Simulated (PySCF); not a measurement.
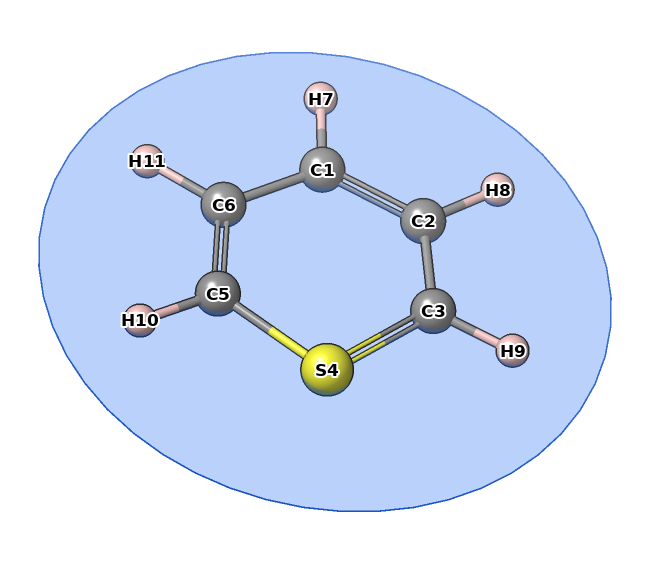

A disc through the centre of mass is drawn in. Depth is shown by fading: the farther an atom, the more it takes the colour of the background. Charge +1, singlet. The geometry was computed by an optimisation with PBE0-D3(BJ)/def2-SVP. No frequency run is at hand to confirm it as a minimum.

Is the plane of the disc a mirror plane of the structure?

Answer. Yes. The reflection leaves C1, C2, C3, S4, C5, C6, H7, H8, H9, H10, H11 in place. The point group is C2v.

The PBE0-D3(BJ)/def2-SVP geometry optimisation behind this (11 atoms in its input) took 22 s of wall time on one thread of AMD EPYC 9B14, with a peak memory of 0.48 GiB. The host was shared, so the time is rough.
